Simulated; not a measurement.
**Molecular dynamics of C2H8FNSi (part 2 of 6)**

Continued. System: C2H8FNSi, SMILES C[SiH2]NCF. Method: RKS PBE-D4/STO-3G. It belongs to a series of runs on one base structure; here: dynamics from the start.

Geometry of the input (Å):
```
C  -1.1684  0.9667  1.0681
Si 0.2351  1.1010  -0.1894
N  1.2376  -0.3647  -0.3617
C  0.5040  -1.6006  -0.8179
F  1.4113  -2.5241  -1.3807
H  -1.8812  0.1702  0.7977
H  -0.7897  0.7501  2.0808
H  -1.7306  1.9145  1.1183
H  -0.3303  1.3737  -1.5033
H  1.1335  2.1729  0.2186
H  1.7193  -0.6059  0.5504
H  -0.0641  -2.1186  0.0200
H  -0.2561  -1.2697  -1.5859
```

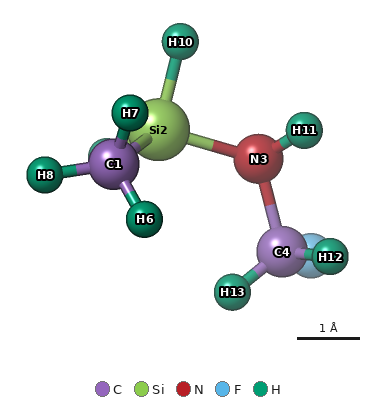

Figure 1. The geometry at step 141 of the log (ball-and-stick view, seen at a tilt; atoms are numbered from 1 in the order of the input).

What the program printed, continued:
```
md step    86: t =    86.00 fs  T =   615.1 K  F+E_penalty+E_count = -14100.74842629 eV  E_kin = 0.874565 eV  conserved = -14099.87386127 eV  (18 SCF iters, 3 dispersion substeps)
md step    87: t =    87.00 fs  T =   554.2 K  F+E_penalty+E_count = -14100.66148878 eV  E_kin = 0.787961 eV  conserved = -14099.87352744 eV  (18 SCF iters, 3 dispersion substeps)
md step    88: t =    88.00 fs  T =   481.1 K  F+E_penalty+E_count = -14100.55788000 eV  E_kin = 0.684083 eV  conserved = -14099.87379688 eV  (18 SCF iters, 3 dispersion substeps)
md step    89: t =    89.00 fs  T =   412.9 K  F+E_penalty+E_count = -14100.46142284 eV  E_kin = 0.587015 eV  conserved = -14099.87440758 eV  (19 SCF iters, 3 dispersion substeps)
md step    90: t =    90.00 fs  T =   369.5 K  F+E_penalty+E_count = -14100.39895211 eV  E_kin = 0.525379 eV  conserved = -14099.87357305 eV  (19 SCF iters, 3 dispersion substeps)
md step    91: t =    91.00 fs  T =   358.3 K  F+E_penalty+E_count = -14100.38346872 eV  E_kin = 0.509432 eV  conserved = -14099.87403679 eV  (19 SCF iters, 3 dispersion substeps)
md step    92: t =    92.00 fs  T =   374.5 K  F+E_penalty+E_count = -14100.40666776 eV  E_kin = 0.532539 eV  conserved = -14099.87412924 eV  (19 SCF iters, 3 dispersion substeps)
md step    93: t =    93.00 fs  T =   397.8 K  F+E_penalty+E_count = -14100.43957963 eV  E_kin = 0.565583 eV  conserved = -14099.87399621 eV  (19 SCF iters, 3 dispersion substeps)
md step    94: t =    94.00 fs  T =   404.5 K  F+E_penalty+E_count = -14100.44887856 eV  E_kin = 0.575212 eV  conserved = -14099.87366611 eV  (19 SCF iters, 3 dispersion substeps)
md step    95: t =    95.00 fs  T =   386.9 K  F+E_penalty+E_count = -14100.42367589 eV  E_kin = 0.550092 eV  conserved = -14099.87358365 eV  (19 SCF iters, 3 dispersion substeps)
md step    96: t =    96.00 fs  T =   363.7 K  F+E_penalty+E_count = -14100.39138888 eV  E_kin = 0.517079 eV  conserved = -14099.87430952 eV  (19 SCF iters, 3 dispersion substeps)
md step    97: t =    97.00 fs  T =   363.0 K  F+E_penalty+E_count = -14100.38982657 eV  E_kin = 0.516145 eV  conserved = -14099.87368133 eV  (19 SCF iters, 3 dispersion substeps)
md step    98: t =    98.00 fs  T =   389.0 K  F+E_penalty+E_count = -14100.42689176 eV  E_kin = 0.553099 eV  conserved = -14099.87379228 eV  (20 SCF iters, 3 dispersion substeps)
md step    99: t =    99.00 fs  T =   421.9 K  F+E_penalty+E_count = -14100.47374463 eV  E_kin = 0.599937 eV  conserved = -14099.87380770 eV  (20 SCF iters, 3 dispersion substeps)
md step   100: t =   100.00 fs  T =   433.7 K  F+E_penalty+E_count = -14100.49041146 eV  E_kin = 0.616688 eV  conserved = -14099.87372342 eV  (20 SCF iters, 3 dispersion substeps)
md step   101: t =   101.00 fs  T =   410.4 K  F+E_penalty+E_count = -14100.45755121 eV  E_kin = 0.583583 eV  conserved = -14099.87396815 eV  (20 SCF iters, 3 dispersion substeps)
md step   102: t =   102.00 fs  T =   362.9 K  F+E_penalty+E_count = -14100.38940765 eV  E_kin = 0.515944 eV  conserved = -14099.87346362 eV  (20 SCF iters, 3 dispersion substeps)
md step   103: t =   103.00 fs  T =   319.5 K  F+E_penalty+E_count = -14100.32847218 eV  E_kin = 0.454299 eV  conserved = -14099.87417277 eV  (20 SCF iters, 3 dispersion substeps)
md step   104: t =   104.00 fs  T =   312.8 K  F+E_penalty+E_count = -14100.31883039 eV  E_kin = 0.444721 eV  conserved = -14099.87410893 eV  (20 SCF iters, 3 dispersion substeps)
md step   105: t =   105.00 fs  T =   349.9 K  F+E_penalty+E_count = -14100.37139358 eV  E_kin = 0.497490 eV  conserved = -14099.87390350 eV  (19 SCF iters, 3 dispersion substeps)
md step   106: t =   106.00 fs  T =   409.3 K  F+E_penalty+E_count = -14100.45579551 eV  E_kin = 0.581961 eV  conserved = -14099.87383466 eV  (20 SCF iters, 3 dispersion substeps)
md step   107: t =   107.00 fs  T =   456.5 K  F+E_penalty+E_count = -14100.52258814 eV  E_kin = 0.649049 eV  conserved = -14099.87353904 eV  (20 SCF iters, 3 dispersion substeps)
md step   108: t =   108.00 fs  T =   469.6 K  F+E_penalty+E_count = -14100.54196484 eV  E_kin = 0.667742 eV  conserved = -14099.87422297 eV  (20 SCF iters, 3 dispersion substeps)
md step   109: t =   109.00 fs  T =   456.4 K  F+E_penalty+E_count = -14100.52249049 eV  E_kin = 0.648987 eV  conserved = -14099.87350340 eV  (20 SCF iters, 3 dispersion substeps)
md step   110: t =   110.00 fs  T =   443.2 K  F+E_penalty+E_count = -14100.50376062 eV  E_kin = 0.630132 eV  conserved = -14099.87362906 eV  (19 SCF iters, 3 dispersion substeps)
md step   111: t =   111.00 fs  T =   461.7 K  F+E_penalty+E_count = -14100.53066469 eV  E_kin = 0.656431 eV  conserved = -14099.87423354 eV  (20 SCF iters, 3 dispersion substeps)
md step   112: t =   112.00 fs  T =   521.6 K  F+E_penalty+E_count = -14100.61564445 eV  E_kin = 0.741698 eV  conserved = -14099.87394680 eV  (20 SCF iters, 3 dispersion substeps)
md step   113: t =   113.00 fs  T =   597.3 K  F+E_penalty+E_count = -14100.72308907 eV  E_kin = 0.849307 eV  conserved = -14099.87378217 eV  (19 SCF iters, 3 dispersion substeps)
md step   114: t =   114.00 fs  T =   646.5 K  F+E_penalty+E_count = -14100.79274503 eV  E_kin = 0.919295 eV  conserved = -14099.87345005 eV  (19 SCF iters, 3 dispersion substeps)
md step   115: t =   115.00 fs  T =   643.2 K  F+E_penalty+E_count = -14100.78885041 eV  E_kin = 0.914536 eV  conserved = -14099.87431459 eV  (19 SCF iters, 3 dispersion substeps)
md step   116: t =   116.00 fs  T =   603.0 K  F+E_penalty+E_count = -14100.73136235 eV  E_kin = 0.857386 eV  conserved = -14099.87397648 eV  (19 SCF iters, 3 dispersion substeps)
md step   117: t =   117.00 fs  T =   563.9 K  F+E_penalty+E_count = -14100.67537927 eV  E_kin = 0.801831 eV  conserved = -14099.87354781 eV  (18 SCF iters, 3 dispersion substeps)
md step   118: t =   118.00 fs  T =   552.2 K  F+E_penalty+E_count = -14100.65950187 eV  E_kin = 0.785175 eV  conserved = -14099.87432678 eV  (18 SCF iters, 3 dispersion substeps)
md step   119: t =   119.00 fs  T =   562.7 K  F+E_penalty+E_count = -14100.67401915 eV  E_kin = 0.800024 eV  conserved = -14099.87399564 eV  (18 SCF iters, 3 dispersion substeps)
md step   120: t =   120.00 fs  T =   571.9 K  F+E_penalty+E_count = -14100.68701570 eV  E_kin = 0.813223 eV  conserved = -14099.87379268 eV  (18 SCF iters, 3 dispersion substeps)
md step   121: t =   121.00 fs  T =   568.9 K  F+E_penalty+E_count = -14100.68233015 eV  E_kin = 0.808916 eV  conserved = -14099.87341393 eV  (18 SCF iters, 3 dispersion substeps)
md step   122: t =   122.00 fs  T =   556.3 K  F+E_penalty+E_count = -14100.66492480 eV  E_kin = 0.791043 eV  conserved = -14099.87388191 eV  (18 SCF iters, 3 dispersion substeps)
md step   123: t =   123.00 fs  T =   544.3 K  F+E_penalty+E_count = -14100.64801336 eV  E_kin = 0.773948 eV  conserved = -14099.87406505 eV  (18 SCF iters, 3 dispersion substeps)
md step   124: t =   124.00 fs  T =   540.7 K  F+E_penalty+E_count = -14100.64218019 eV  E_kin = 0.768748 eV  conserved = -14099.87343214 eV  (18 SCF iters, 3 dispersion substeps)
md step   125: t =   125.00 fs  T =   548.4 K  F+E_penalty+E_count = -14100.65359693 eV  E_kin = 0.779761 eV  conserved = -14099.87383562 eV  (18 SCF iters, 3 dispersion substeps)
md step   126: t =   126.00 fs  T =   565.7 K  F+E_penalty+E_count = -14100.67809644 eV  E_kin = 0.804304 eV  conserved = -14099.87379197 eV  (18 SCF iters, 3 dispersion substeps)
md step   127: t =   127.00 fs  T =   579.6 K  F+E_penalty+E_count = -14100.69816316 eV  E_kin = 0.824156 eV  conserved = -14099.87400725 eV  (18 SCF iters, 3 dispersion substeps)
md step   128: t =   128.00 fs  T =   579.9 K  F+E_penalty+E_count = -14100.69838228 eV  E_kin = 0.824588 eV  conserved = -14099.87379379 eV  (18 SCF iters, 3 dispersion substeps)
md step   129: t =   129.00 fs  T =   571.1 K  F+E_penalty+E_count = -14100.68566009 eV  E_kin = 0.811975 eV  conserved = -14099.87368463 eV  (18 SCF iters, 3 dispersion substeps)
md step   130: t =   130.00 fs  T =   569.5 K  F+E_penalty+E_count = -14100.68413929 eV  E_kin = 0.809778 eV  conserved = -14099.87436123 eV  (18 SCF iters, 3 dispersion substeps)
md step   131: t =   131.00 fs  T =   579.2 K  F+E_penalty+E_count = -14100.69752110 eV  E_kin = 0.823584 eV  conserved = -14099.87393727 eV  (18 SCF iters, 3 dispersion substeps)
md step   132: t =   132.00 fs  T =   579.0 K  F+E_penalty+E_count = -14100.69696328 eV  E_kin = 0.823246 eV  conserved = -14099.87371737 eV  (18 SCF iters, 3 dispersion substeps)
md step   133: t =   133.00 fs  T =   549.8 K  F+E_penalty+E_count = -14100.65531581 eV  E_kin = 0.781669 eV  conserved = -14099.87364673 eV  (18 SCF iters, 3 dispersion substeps)
md step   134: t =   134.00 fs  T =   494.6 K  F+E_penalty+E_count = -14100.57699880 eV  E_kin = 0.703246 eV  conserved = -14099.87375284 eV  (18 SCF iters, 3 dispersion substeps)
md step   135: t =   135.00 fs  T =   433.9 K  F+E_penalty+E_count = -14100.49085869 eV  E_kin = 0.616943 eV  conserved = -14099.87391535 eV  (18 SCF iters, 3 dispersion substeps)
md step   136: t =   136.00 fs  T =   386.6 K  F+E_penalty+E_count = -14100.42315862 eV  E_kin = 0.549726 eV  conserved = -14099.87343254 eV  (18 SCF iters, 3 dispersion substeps)
md step   137: t =   137.00 fs  T =   357.8 K  F+E_penalty+E_count = -14100.38238264 eV  E_kin = 0.508697 eV  conserved = -14099.87368556 eV  (18 SCF iters, 3 dispersion substeps)
md step   138: t =   138.00 fs  T =   342.5 K  F+E_penalty+E_count = -14100.36097017 eV  E_kin = 0.487025 eV  conserved = -14099.87394536 eV  (18 SCF iters, 3 dispersion substeps)
md step   139: t =   139.00 fs  T =   331.4 K  F+E_penalty+E_count = -14100.34499540 eV  E_kin = 0.471259 eV  conserved = -14099.87373683 eV  (18 SCF iters, 3 dispersion substeps)
md step   140: t =   140.00 fs  T =   318.4 K  F+E_penalty+E_count = -14100.32623856 eV  E_kin = 0.452726 eV  conserved = -14099.87351215 eV  (18 SCF iters, 3 dispersion substeps)
md step   141: t =   141.00 fs  T =   307.2 K  F+E_penalty+E_count = -14100.31067875 eV  E_kin = 0.436845 eV  conserved = -14099.87383423 eV  (18 SCF iters, 3 dispersion substeps)
md step   142: t =   142.00 fs  T =   313.3 K  F+E_penalty+E_count = -14100.31982955 eV  E_kin = 0.445530 eV  conserved = -14099.87429986 eV  (18 SCF iters, 3 dispersion substeps)
md step   143: t =   143.00 fs  T =   350.4 K  F+E_penalty+E_count = -14100.37196689 eV  E_kin = 0.498181 eV  conserved = -14099.87378574 eV  (18 SCF iters, 3 dispersion substeps)
md step   144: t =   144.00 fs  T =   409.5 K  F+E_penalty+E_count = -14100.45597858 eV  E_kin = 0.582280 eV  conserved = -14099.87369876 eV  (17 SCF iters, 3 dispersion substeps)
md step   145: t =   145.00 fs  T =   464.1 K  F+E_penalty+E_count = -14100.53381911 eV  E_kin = 0.659855 eV  conserved = -14099.87396406 eV  (18 SCF iters, 3 dispersion substeps)
md step   146: t =   146.00 fs  T =   493.1 K  F+E_penalty+E_count = -14100.57488681 eV  E_kin = 0.701126 eV  conserved = -14099.87376119 eV  (18 SCF iters, 3 dispersion substeps)
md step   147: t =   147.00 fs  T =   497.9 K  F+E_penalty+E_count = -14100.58160567 eV  E_kin = 0.707956 eV  conserved = -14099.87365006 eV  (18 SCF iters, 3 dispersion substeps)
md step   148: t =   148.00 fs  T =   496.7 K  F+E_penalty+E_count = -14100.57987229 eV  E_kin = 0.706307 eV  conserved = -14099.87356524 eV  (18 SCF iters, 3 dispersion substeps)
md step   149: t =   149.00 fs  T =   505.0 K  F+E_penalty+E_count = -14100.59194471 eV  E_kin = 0.718026 eV  conserved = -14099.87391896 eV  (18 SCF iters, 3 dispersion substeps)
md step   150: t =   150.00 fs  T =   524.6 K  F+E_penalty+E_count = -14100.61983801 eV  E_kin = 0.745969 eV  conserved = -14099.87386941 eV  (18 SCF iters, 3 dispersion substeps)
md step   151: t =   151.00 fs  T =   543.4 K  F+E_penalty+E_count = -14100.64602449 eV  E_kin = 0.772572 eV  conserved = -14099.87345215 eV  (19 SCF iters, 3 dispersion substeps)
md step   152: t =   152.00 fs  T =   544.5 K  F+E_penalty+E_count = -14100.64798389 eV  E_kin = 0.774249 eV  conserved = -14099.87373513 eV  (18 SCF iters, 3 dispersion substeps)
md step   153: t =   153.00 fs  T =   521.7 K  F+E_penalty+E_count = -14100.61558911 eV  E_kin = 0.741766 eV  conserved = -14099.87382273 eV  (18 SCF iters, 3 dispersion substeps)
md step   154: t =   154.00 fs  T =   486.7 K  F+E_penalty+E_count = -14100.56599144 eV  E_kin = 0.691996 eV  conserved = -14099.87399584 eV  (18 SCF iters, 3 dispersion substeps)
md step   155: t =   155.00 fs  T =   469.3 K  F+E_penalty+E_count = -14100.54103216 eV  E_kin = 0.667211 eV  conserved = -14099.87382126 eV  (18 SCF iters, 3 dispersion substeps)
md step   156: t =   156.00 fs  T =   491.7 K  F+E_penalty+E_count = -14100.57275354 eV  E_kin = 0.699082 eV  conserved = -14099.87367185 eV  (18 SCF iters, 3 dispersion substeps)
md step   157: t =   157.00 fs  T =   543.6 K  F+E_penalty+E_count = -14100.64733841 eV  E_kin = 0.772986 eV  conserved = -14099.87435249 eV  (18 SCF iters, 3 dispersion substeps)
md step   158: t =   158.00 fs  T =   592.4 K  F+E_penalty+E_count = -14100.71602579 eV  E_kin = 0.842258 eV  conserved = -14099.87376812 eV  (18 SCF iters, 3 dispersion substeps)
md step   159: t =   159.00 fs  T =   610.8 K  F+E_penalty+E_count = -14100.74181885 eV  E_kin = 0.868505 eV  conserved = -14099.87331367 eV  (18 SCF iters, 3 dispersion substeps)
md step   160: t =   160.00 fs  T =   601.1 K  F+E_penalty+E_count = -14100.72875962 eV  E_kin = 0.854743 eV  conserved = -14099.87401616 eV  (18 SCF iters, 3 dispersion substeps)
md step   161: t =   161.00 fs  T =   586.9 K  F+E_penalty+E_count = -14100.70839267 eV  E_kin = 0.834490 eV  conserved = -14099.87390223 eV  (18 SCF iters, 3 dispersion substeps)
md step   162: t =   162.00 fs  T =   588.3 K  F+E_penalty+E_count = -14100.71023785 eV  E_kin = 0.836500 eV  conserved = -14099.87373752 eV  (18 SCF iters, 3 dispersion substeps)
md step   163: t =   163.00 fs  T =   608.7 K  F+E_penalty+E_count = -14100.73901658 eV  E_kin = 0.865460 eV  conserved = -14099.87355615 eV  (18 SCF iters, 3 dispersion substeps)
md step   164: t =   164.00 fs  T =   632.0 K  F+E_penalty+E_count = -14100.77248323 eV  E_kin = 0.898567 eV  conserved = -14099.87391594 eV  (18 SCF iters, 3 dispersion substeps)
md step   165: t =   165.00 fs  T =   636.7 K  F+E_penalty+E_count = -14100.77927566 eV  E_kin = 0.905360 eV  conserved = -14099.87391543 eV  (18 SCF iters, 3 dispersion substeps)
md step   166: t =   166.00 fs  T =   611.3 K  F+E_penalty+E_count = -14100.74281155 eV  E_kin = 0.869236 eV  conserved = -14099.87357564 eV  (18 SCF iters, 3 dispersion substeps)
md step   167: t =   167.00 fs  T =   566.5 K  F+E_penalty+E_count = -14100.67922272 eV  E_kin = 0.805490 eV  conserved = -14099.87373275 eV  (18 SCF iters, 3 dispersion substeps)
md step   168: t =   168.00 fs  T =   530.8 K  F+E_penalty+E_count = -14100.62868065 eV  E_kin = 0.754696 eV  conserved = -14099.87398434 eV  (18 SCF iters, 3 dispersion substeps)
md step   169: t =   169.00 fs  T =   523.7 K  F+E_penalty+E_count = -14100.61889201 eV  E_kin = 0.744592 eV  conserved = -14099.87430023 eV  (19 SCF iters, 3 dispersion substeps)
md step   170: t =   170.00 fs  T =   536.6 K  F+E_penalty+E_count = -14100.63636172 eV  E_kin = 0.762911 eV  conserved = -14099.87345046 eV  (20 SCF iters, 3 dispersion substeps)
md step   171: t =   171.00 fs  T =   537.7 K  F+E_penalty+E_count = -14100.63819227 eV  E_kin = 0.764588 eV  conserved = -14099.87360399 eV  (20 SCF iters, 3 dispersion substeps)
md step   172: t =   172.00 fs  T =   505.9 K  F+E_penalty+E_count = -14100.59368765 eV  E_kin = 0.719329 eV  conserved = -14099.87435847 eV  (20 SCF iters, 3 dispersion substeps)
md step   173: t =   173.00 fs  T =   447.5 K  F+E_penalty+E_count = -14100.50951440 eV  E_kin = 0.636219 eV  conserved = -14099.87329493 eV  (19 SCF iters, 3 dispersion substeps)
md step   174: t =   174.00 fs  T =   389.1 K  F+E_penalty+E_count = -14100.42708214 eV  E_kin = 0.553200 eV  conserved = -14099.87388200 eV  (19 SCF iters, 3 dispersion substeps)
md step   175: t =   175.00 fs  T =   363.8 K  F+E_penalty+E_count = -14100.39121955 eV  E_kin = 0.517217 eV  conserved = -14099.87400229 eV  (20 SCF iters, 3 dispersion substeps)
md step   176: t =   176.00 fs  T =   377.6 K  F+E_penalty+E_count = -14100.41082553 eV  E_kin = 0.536872 eV  conserved = -14099.87395368 eV  (20 SCF iters, 3 dispersion substeps)
md step   177: t =   177.00 fs  T =   405.8 K  F+E_penalty+E_count = -14100.45084588 eV  E_kin = 0.577062 eV  conserved = -14099.87378432 eV  (20 SCF iters, 3 dispersion substeps)
md step   178: t =   178.00 fs  T =   412.0 K  F+E_penalty+E_count = -14100.45925520 eV  E_kin = 0.585857 eV  conserved = -14099.87339834 eV  (19 SCF iters, 3 dispersion substeps)
md step   179: t =   179.00 fs  T =   379.8 K  F+E_penalty+E_count = -14100.41432453 eV  E_kin = 0.540002 eV  conserved = -14099.87432235 eV  (19 SCF iters, 3 dispersion substeps)
md step   180: t =   180.00 fs  T =   332.1 K  F+E_penalty+E_count = -14100.34583577 eV  E_kin = 0.472183 eV  conserved = -14099.87365267 eV  (19 SCF iters, 3 dispersion substeps)
md step   181: t =   181.00 fs  T =   305.4 K  F+E_penalty+E_count = -14100.30807361 eV  E_kin = 0.434205 eV  conserved = -14099.87386844 eV  (20 SCF iters, 3 dispersion substeps)
md step   182: t =   182.00 fs  T =   322.0 K  F+E_penalty+E_count = -14100.33201634 eV  E_kin = 0.457799 eV  conserved = -14099.87421771 eV  (20 SCF iters, 3 dispersion substeps)
md step   183: t =   183.00 fs  T =   372.5 K  F+E_penalty+E_count = -14100.40322354 eV  E_kin = 0.529706 eV  conserved = -14099.87351771 eV  (20 SCF iters, 3 dispersion substeps)
md step   184: t =   184.00 fs  T =   430.4 K  F+E_penalty+E_count = -14100.48598403 eV  E_kin = 0.612006 eV  conserved = -14099.87397841 eV  (20 SCF iters, 3 dispersion substeps)
md step   185: t =   185.00 fs  T =   474.8 K  F+E_penalty+E_count = -14100.54854314 eV  E_kin = 0.675045 eV  conserved = -14099.87349775 eV  (19 SCF iters, 3 dispersion substeps)
md step   186: t =   186.00 fs  T =   493.2 K  F+E_penalty+E_count = -14100.57517025 eV  E_kin = 0.701202 eV  conserved = -14099.87396842 eV  (19 SCF iters, 3 dispersion substeps)
md step   187: t =   187.00 fs  T =   492.4 K  F+E_penalty+E_count = -14100.57400791 eV  E_kin = 0.700085 eV  conserved = -14099.87392269 eV  (18 SCF iters, 3 dispersion substeps)
md step   188: t =   188.00 fs  T =   492.1 K  F+E_penalty+E_count = -14100.57339264 eV  E_kin = 0.699752 eV  conserved = -14099.87364093 eV  (18 SCF iters, 3 dispersion substeps)
md step   189: t =   189.00 fs  T =   512.6 K  F+E_penalty+E_count = -14100.60299800 eV  E_kin = 0.728803 eV  conserved = -14099.87419500 eV  (18 SCF iters, 3 dispersion substeps)
md step   190: t =   190.00 fs  T =   553.6 K  F+E_penalty+E_count = -14100.66089704 eV  E_kin = 0.787148 eV  conserved = -14099.87374884 eV  (18 SCF iters, 3 dispersion substeps)
md step   191: t =   191.00 fs  T =   590.0 K  F+E_penalty+E_count = -14100.71304804 eV  E_kin = 0.838888 eV  conserved = -14099.87416043 eV  (18 SCF iters, 3 dispersion substeps)
md step   192: t =   192.00 fs  T =   603.6 K  F+E_penalty+E_count = -14100.73197984 eV  E_kin = 0.858276 eV  conserved = -14099.87370392 eV  (18 SCF iters, 3 dispersion substeps)
md step   193: t =   193.00 fs  T =   598.5 K  F+E_penalty+E_count = -14100.72494040 eV  E_kin = 0.850971 eV  conserved = -14099.87396891 eV  (18 SCF iters, 3 dispersion substeps)
md step   194: t =   194.00 fs  T =   594.4 K  F+E_penalty+E_count = -14100.71923376 eV  E_kin = 0.845170 eV  conserved = -14099.87406401 eV  (18 SCF iters, 3 dispersion substeps)
md step   195: t =   195.00 fs  T =   600.5 K  F+E_penalty+E_count = -14100.72739969 eV  E_kin = 0.853834 eV  conserved = -14099.87356553 eV  (18 SCF iters, 3 dispersion substeps)
md step   196: t =   196.00 fs  T =   612.7 K  F+E_penalty+E_count = -14100.74532201 eV  E_kin = 0.871220 eV  conserved = -14099.87410201 eV  (18 SCF iters, 3 dispersion substeps)
```

Timing: the PBE-D4/STO-3G dynamics run behind this (13 atoms in its input) took 15 min on one thread of Arm Neoverse V2. Command: `dft run input.yaml --threads 1 --pin off --max-ram 2048MiB --backend cpu --events-out ev --progress --plain --runs-dir out`. The host was shared with other jobs. The program was a development build.
